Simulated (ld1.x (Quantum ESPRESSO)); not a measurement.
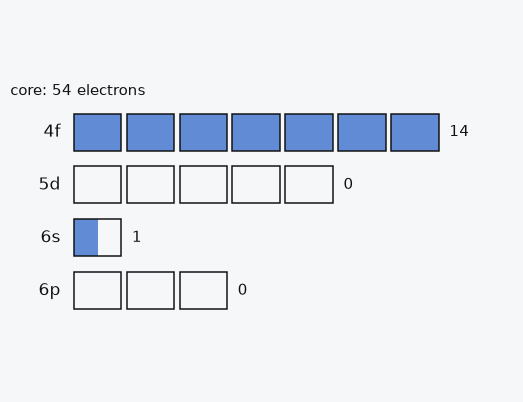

**Figure 1.** The valence shells of the reference configuration: a box for each of the 2l + 1 orbitals, shaded by the share of the shell that is filled, with the electron count at the right.

Yb: pseudopotential generation (part 1 of 2)

- system: ytterbium (Yb, Z = 70), core [Xe], reference valence 4f14 5d0 6s1 6p0 (an ion of charge +1), valence charge 16.
- method: PAW potential, BLYP, scalar-relativistic, made with ld1.x (Quantum ESPRESSO) 7.5

**Input**
```
 &input
   title='Yb', zed=70., rel=1, dft='BLYP', iswitch=3,
   config='[Xe] 4f14 5d0 6s1 6p0',
   nld=4, rlderiv=4.45, eminld=-3.0, emaxld=5.0, deld=0.02
 /
 &inputp
   pseudotype=3, lpaw=.true., tm=.true., lloc=-1, rcloc=2.15,
   nlcc=.false.,
   which_augfun='PSQ', rmatch_augfun_nc=.true.,
   file_pseudopw='Yb.UPF', file_wfcaegen='ae.wfc', file_wfcncgen='nc.wfc', file_beta='beta', file_chi='chi', file_wfcusgen='us.wfc'
 /
8
6S  1  0   1.00   0.00  2.45  3.00  0.0
6S  1  0   0.00   3.45  2.45  3.00  0.0
6P  2  1   0.00   0.00  3.35  4.10  0.0
6P  2  1   0.00   0.35  3.35  4.10  0.0
5D  3  2   0.00   0.00  3.05  3.75  0.0
5D  3  2   0.00   1.40  3.05  3.75  0.0
4F  4  3  14.00   0.00  0.95  1.25  0.0
4F  4  3   0.00   2.35  0.95  1.25  0.0
 &test
   configts(1)='4f14 5d0 6s1 6p0'
 /
```

**Input of the test run**
```
 &input
   title='Yb', zed=70., rel=1, dft='BLYP', iswitch=2,
   config='[Xe] 4f14 5d0 6s1 6p0'
 /
 &test
   file_pseudo='Yb.UPF', nconf=8,
   configts(1)='4f14 5d0 6s1 6p0',
   configts(2)='4f14 5d0 6s2 6p0',
   configts(3)='4f14 5d0 6s0 6p0',
   configts(4)='4f13 5d0 6s0 6p0',
   configts(5)='4f14 5d0 6s1.5 6p0',
   configts(6)='4f13 5d1 6s2 6p0',
   configts(7)='4f14 5d0.5 6s1.5 6p0',
   configts(8)='4f12 5d0 6s0 6p0'
 /
```

Launched with:
```bash
ld1.x < Yb.in > Yb.out
```

**Log**
```
     Program LD1 v.7.5
     --------------------------- All-electron run ----------------------------

     Yb
     scalar relativistic calculation

     atomic number is 70.00
     dft =BLYP   lsd =0 sic =0 latt =0  beta=0.20 tr2=1.0E-14
     Exchange-correlation= BLYP
                           (   1   3   1   3   0   0   0)
     mesh =1269 r(mesh) =  99.63413 a.u. xmin = -7.00 dx = 0.01250
     1 Ry =  13.60569312 eV, c = 137.03599908

     n l     nl                  e(Ry)          e(Ha)          e(eV)
     1 0     1S 1( 2.00)     -4502.4665     -2251.2333    -61259.1782
     2 0     2S 1( 2.00)      -763.2346      -381.6173    -10384.3356
     2 1     2P 1( 6.00)      -672.6940      -336.3470     -9152.4684
     3 0     3S 1( 2.00)      -172.3891       -86.1945     -2345.4727
     3 1     3P 1( 6.00)      -145.1037       -72.5518     -1974.2361
     4 0     4S 1( 2.00)       -34.2879       -17.1440      -466.5112
     4 1     4P 1( 6.00)       -25.3336       -12.6668      -344.6808
     3 2     3D 1(10.00)      -111.8982       -55.9491     -1522.4528
     5 0     5S 1( 2.00)        -4.5253        -2.2627       -61.5703
     5 1     5P 1( 6.00)        -2.5024        -1.2512       -34.0471
     4 2     4D 1(10.00)       -13.5554        -6.7777      -184.4306
     4 3     4F 1(14.00)        -0.7041        -0.3521        -9.5798
     5 2     5D 1( 0.00)        -0.4745        -0.2373        -6.4559
     6 0     6S 1( 1.00)        -0.6866        -0.3433        -9.3417
     6 1     6P 1( 0.00)        -0.4071        -0.2035        -5.5384

     final scf error:  1.8E-15 reached in  39 iterations

     Etot =  -28120.917804 Ry,  -14060.458902 Ha, -382604.577982 eV

     Ekin =   30650.843245 Ry,   15325.421622 Ha,  417025.967146 eV
     Encl =  -69191.876002 Ry,  -34595.938001 Ha, -941403.431488 eV
     Eh   =   11007.121731 Ry,    5503.560866 Ha,  149759.520442 eV
     Exc  =    -587.006778 Ry,    -293.503389 Ha,   -7986.634083 eV

     normalization and overlap integrals

     s(1S/1S) =  1.000000  <r> =   0.0197  <r2> =    0.0005  r(max) =   0.0123
     s(2S/2S) =  1.000000  <r> =   0.0833  <r2> =    0.0082  r(max) =   0.0708
     s(2P/2P) =  1.000000  <r> =   0.0741  <r2> =    0.0067  r(max) =   0.0572
     s(3S/3S) =  1.000000  <r> =   0.2167  <r2> =    0.0537  r(max) =   0.1997
     s(3P/3P) =  1.000000  <r> =   0.2162  <r2> =    0.0542  r(max) =   0.1972
     s(4S/4S) =  1.000000  <r> =   0.4879  <r2> =    0.2688  r(max) =   0.4557
     s(4P/4P) =  1.000000  <r> =   0.5183  <r2> =    0.3057  r(max) =   0.4790
     s(3D/3D) =  1.000000  <r> =   0.1961  <r2> =    0.0451  r(max) =   0.1595
     s(5S/5S) =  1.000000  <r> =   1.2078  <r2> =    1.6459  r(max) =   1.0661
     s(5P/5P) =  1.000000  <r> =   1.4496  <r2> =    2.4014  r(max) =   1.2386
     s(4D/4D) =  1.000000  <r> =   0.5601  <r2> =    0.3645  r(max) =   0.4912
     s(4F/4F) =  1.000000  <r> =   0.7875  <r2> =    0.8660  r(max) =   0.4851
     s(5D/5D) =  1.000000  <r> =   2.8236  <r2> =    9.7591  r(max) =   1.9917
     s(6S/6S) =  1.000000  <r> =   3.5249  <r2> =   14.0203  r(max) =   3.0465
     s(6P/6P) =  1.000000  <r> =   4.6684  <r2> =   24.6423  r(max) =   4.0109

     ------------------------ End of All-electron run ------------------------

     --------------------- Generating PAW atomic setup --------------------

      Generating local potential from pseudized AE potential:
      Matching radius rcloc =   2.1500

      Local pseudo, rcloc= 2.174 Estimated cut-off energy=     5.06 Ry

      Computing core charge for PAW:

       r > 0.60 : true rho core
       r < 0.60 : rho core = a sin(br)/r    a=  92.47  b=   4.15

      Integrated core pseudo-charge :  27.53
      Wfc-us  6S rcutus= 3.009  Estimated cut-off energy=     4.88 Ry
      Wfc-us  6S rcutus= 3.009  Estimated cut-off energy=    12.18 Ry
      Wfc-us  6P rcutus= 4.061  Estimated cut-off energy=     4.54 Ry
      Wfc-us  6P rcutus= 4.061  Estimated cut-off energy=     6.45 Ry
      Wfc-us  5D rcutus= 3.768  Estimated cut-off energy=     8.20 Ry
      Wfc-us  5D rcutus= 3.768  Estimated cut-off energy=     8.66 Ry
      Wfc-us  4F rcutus= 1.254  Estimated cut-off energy=   101.09 Ry
      Wfc-us  4F rcutus= 1.254  Estimated cut-off energy=   172.43 Ry

     Required augmentation: PSQ   radius:    4.100000

     Q pseudized with Bessel functions
     Expected ecutrho=     640.4112 due to l1=  3   l2=  3

     Estimated PAW energy = -784.433328 Ryd

     The PAW screened D coefficients
     0.61194     0.26292     0.00000     0.00000     0.00000     0.00000
     0.00000     0.00000
     0.26292     0.46733     0.00000     0.00000     0.00000     0.00000
     0.00000     0.00000
     0.00000     0.00000     0.26799     0.31567     0.00000     0.00000
     0.00000     0.00000
     0.00000     0.00000     0.31567     0.38147     0.00000     0.00000
     0.00000     0.00000
     0.00000     0.00000     0.00000     0.00000    -0.24250    -0.03102
     0.00000     0.00000
     0.00000     0.00000     0.00000     0.00000    -0.03102     0.23835
     0.00000     0.00000
     0.00000     0.00000     0.00000     0.00000     0.00000     0.00000
    -4.80787    -5.43740
     0.00000     0.00000     0.00000     0.00000     0.00000     0.00000
    -5.43740   -17.08524

     The PAW descreened D coefficients (US)
     0.85082    -0.38753     0.00000     0.00000     0.00000     0.00000
     0.00000     0.00000
    -0.38753    -2.08630     0.00000     0.00000     0.00000     0.00000
     0.00000     0.00000
     0.00000     0.00000     0.28304     0.13480     0.00000     0.00000
     0.00000     0.00000
     0.00000     0.00000     0.13480    -0.08926     0.00000     0.00000
     0.00000     0.00000
     0.00000     0.00000     0.00000     0.00000     1.19154     1.49740
     0.00000     0.00000
     0.00000     0.00000     0.00000     0.00000     1.49740     1.82549
     0.00000     0.00000
     0.00000     0.00000     0.00000     0.00000     0.00000     0.00000
     1.52994    -2.24694
     0.00000     0.00000     0.00000     0.00000     0.00000     0.00000
    -2.24694   -15.19231

     ------------------- End of pseudopotential generation -------------------

     --------------------------- All-electron run ----------------------------

     Yb
     scalar relativistic calculation

     atomic number is 70.00
     dft = SLA  LYP  B88  BLYP   lsd =0 sic =0 latt =0  beta=0.20 tr2=1.0E-14
     Exchange-correlation=  SLA  LYP  B88  BLYP
                           (   1   3   1   3   0   0   0)
     mesh =1269 r(mesh) =  99.63413 a.u. xmin = -7.00 dx = 0.01250
     1 Ry =  13.60569312 eV, c = 137.03599908

     n l     nl                  e(Ry)          e(Ha)          e(eV)
     1 0     1S 1( 2.00)     -4502.4665     -2251.2333    -61259.1782
     2 0     2S 1( 2.00)      -763.2346      -381.6173    -10384.3356
     2 1     2P 1( 6.00)      -672.6940      -336.3470     -9152.4684
     3 0     3S 1( 2.00)      -172.3891       -86.1945     -2345.4727
     3 1     3P 1( 6.00)      -145.1037       -72.5518     -1974.2361
     4 0     4S 1( 2.00)       -34.2879       -17.1440      -466.5112
     4 1     4P 1( 6.00)       -25.3336       -12.6668      -344.6808
     3 2     3D 1(10.00)      -111.8982       -55.9491     -1522.4528
     5 0     5S 1( 2.00)        -4.5253        -2.2627       -61.5703
     5 1     5P 1( 6.00)        -2.5024        -1.2512       -34.0471
     4 2     4D 1(10.00)       -13.5554        -6.7777      -184.4306
     4 3     4F 1(14.00)        -0.7041        -0.3521        -9.5798
     5 2     5D 1( 0.00)        -0.4745        -0.2373        -6.4559
     6 0     6S 1( 1.00)        -0.6866        -0.3433        -9.3417
     6 1     6P 1( 0.00)        -0.4071        -0.2035        -5.5384

     final scf error:  1.8E-15 reached in  39 iterations

     Etot =  -28120.917804 Ry,  -14060.458902 Ha, -382604.577982 eV

     Ekin =   30650.843245 Ry,   15325.421622 Ha,  417025.967146 eV
     Encl =  -69191.876002 Ry,  -34595.938001 Ha, -941403.431488 eV
     Eh   =   11007.121731 Ry,    5503.560866 Ha,  149759.520442 eV
     Exc  =    -587.006778 Ry,    -293.503389 Ha,   -7986.634083 eV

     normalization and overlap integrals

     s(1S/1S) =  1.000000  <r> =   0.0197  <r2> =    0.0005  r(max) =   0.0123
     s(2S/2S) =  1.000000  <r> =   0.0833  <r2> =    0.0082  r(max) =   0.0708
     s(2P/2P) =  1.000000  <r> =   0.0741  <r2> =    0.0067  r(max) =   0.0572
     s(3S/3S) =  1.000000  <r> =   0.2167  <r2> =    0.0537  r(max) =   0.1997
     s(3P/3P) =  1.000000  <r> =   0.2162  <r2> =    0.0542  r(max) =   0.1972
     s(4S/4S) =  1.000000  <r> =   0.4879  <r2> =    0.2688  r(max) =   0.4557
     s(4P/4P) =  1.000000  <r> =   0.5183  <r2> =    0.3057  r(max) =   0.4790
     s(3D/3D) =  1.000000  <r> =   0.1961  <r2> =    0.0451  r(max) =   0.1595
     s(5S/5S) =  1.000000  <r> =   1.2078  <r2> =    1.6459  r(max) =   1.0661
     s(5P/5P) =  1.000000  <r> =   1.4496  <r2> =    2.4014  r(max) =   1.2386
     s(4D/4D) =  1.000000  <r> =   0.5601  <r2> =    0.3645  r(max) =   0.4912
     s(4F/4F) =  1.000000  <r> =   0.7875  <r2> =    0.8660  r(max) =   0.4851
     s(5D/5D) =  1.000000  <r> =   2.8236  <r2> =    9.7591  r(max) =   1.9917
     s(6S/6S) =  1.000000  <r> =   3.5249  <r2> =   14.0203  r(max) =   3.0465
     s(6P/6P) =  1.000000  <r> =   4.6684  <r2> =   24.6423  r(max) =   4.0109

     ------------------------ End of All-electron run ------------------------

     Computing logarithmic derivative in   4.46056
     Computing logarithmic derivative in   4.46056
     Computing the partial wave expansion
     R is outside the sphere for l=    0 j= 0.00
     R is outside the sphere for l=    0 j= 0.00
     R is outside the sphere for l=    1 j= 0.00
     R is outside the sphere for l=    1 j= 0.00
     R is outside the sphere for l=    2 j= 0.00
     R is outside the sphere for l=    2 j= 0.00
     R is outside the sphere for l=    3 j= 0.00
     R is outside the sphere for l=    3 j= 0.00

     ---------------------- Testing the pseudopotential ----------------------

     Yb
     scalar relativistic calculation

     atomic number is 70.00   valence charge is 16.00
     dft = SLA  LYP  B88  BLYP   lsd =0 sic =0 latt =0  beta=0.20 tr2=1.0E-14
     mesh =1269 r(mesh) =  99.63413 xmin = -7.00 dx = 0.01250

     n l     nl             e AE (Ry)        e PS (Ry)    De AE-PS (Ry)
     4 3     4F   1(14.00)       -0.70410       -0.70409       -0.00001
     3 2     5D   1( 0.00)       -0.47450       -0.47476        0.00026
     1 0     6S   1( 1.00)       -0.68660       -0.68710        0.00050
     2 1     6P   1( 0.00)       -0.40707       -0.40809        0.00102

     eps = 7.0E-15  iter = 11

     Etot =  -28120.917804 Ry,  -14060.458902 Ha, -382604.577982 eV
     Etotps =  -784.433848 Ry,    -392.216924 Ha,  -10672.766206 eV

     Ekin =     738.050074 Ry,     369.025037 Ha,   10041.682810 eV
     Encl =   -1182.718451 Ry,    -591.359225 Ha,  -16091.704293 eV
     Ehrt =     247.240953 Ry,     123.620476 Ha,    3363.884534 eV
     Ecxc =    -587.006423 Ry,    -293.503212 Ha,   -7986.629256 eV

     ---------------------- End of pseudopotential test ----------------------
```

**Output of the test run (extracts)**
```
     ---------------------- Testing the pseudopotential ----------------------

     Yb
     scalar relativistic calculation

     atomic number is 70.00   valence charge is 16.00
     dft =SLA  LYP  B88  BLYP   lsd =0 sic =0 latt =0  beta=0.20 tr2=1.0E-14
     mesh =1269 r(mesh) =  99.63413 xmin = -7.00 dx = 0.01250

     n l     nl             e AE (Ry)        e PS (Ry)    De AE-PS (Ry)
     4 3     4F   1(14.00)       -0.70410       -0.70409       -0.00001
     3 2     5D   1( 0.00)       -0.47450       -0.47476        0.00026
     1 0     6S   1( 1.00)       -0.68660       -0.68710        0.00050
     2 1     6P   1( 0.00)       -0.40707       -0.40809        0.00102

     eps = 9.6E-15  iter = 11

     Etot =  -28120.917804 Ry,  -14060.458902 Ha, -382604.577985 eV
     Etotps =  -784.433851 Ry,    -392.216925 Ha,  -10672.766248 eV

     Ekin =     738.050070 Ry,     369.025035 Ha,   10041.682755 eV
     Encl =   -1182.718451 Ry,    -591.359225 Ha,  -16091.704290 eV
     Ehrt =     247.240954 Ry,     123.620477 Ha,    3363.884544 eV
     Ecxc =    -587.006423 Ry,    -293.503212 Ha,   -7986.629257 eV

     ---------------------- End of pseudopotential test ----------------------

     ---------------------- Testing the pseudopotential ----------------------

     Yb
     scalar relativistic calculation

     atomic number is 70.00   valence charge is 16.00
     dft =SLA  LYP  B88  BLYP   lsd =0 sic =0 latt =0  beta=0.20 tr2=1.0E-14
     mesh =1269 r(mesh) =  99.63413 xmin = -7.00 dx = 0.01250

     n l     nl             e AE (Ry)        e PS (Ry)    De AE-PS (Ry)
     4 3     4F   1(14.00)       -0.20538       -0.20538        0.00000
     3 2     5D   1( 0.00)       -0.04112       -0.04112        0.00000
     1 0     6S   1( 2.00)       -0.28012       -0.28012        0.00000
     2 1     6P   1( 0.00)       -0.07225       -0.07225        0.00000

     eps = 2.9E-28  iter =  3

     Etot =  -28121.395842 Ry,  -14060.697921 Ha, -382611.082022 eV
     Etotps =  -533.233827 Ry,    -266.616914 Ha,   -7255.015819 eV
     dEtot_ae =      -0.478038 Ry
     dEtot_ps =     251.200023 Ry,   Delta E=    -251.678061 Ry

     Ekin =      -3.435584 Ry,      -1.717792 Ha,     -46.743507 eV
     Encl =       0.000000 Ry,       0.000000 Ha,       0.000000 eV
     Ehrt =       0.000000 Ry,       0.000000 Ha,       0.000000 eV
     Ecxc =    -529.798243 Ry,    -264.899122 Ha,   -7208.272312 eV

     ---------------------- End of pseudopotential test ----------------------
```

(Continued in part 2.) Outcome of the run: generated, with a ghost state.

The calculation behind this took 3.6 s on one thread (processor not recorded).
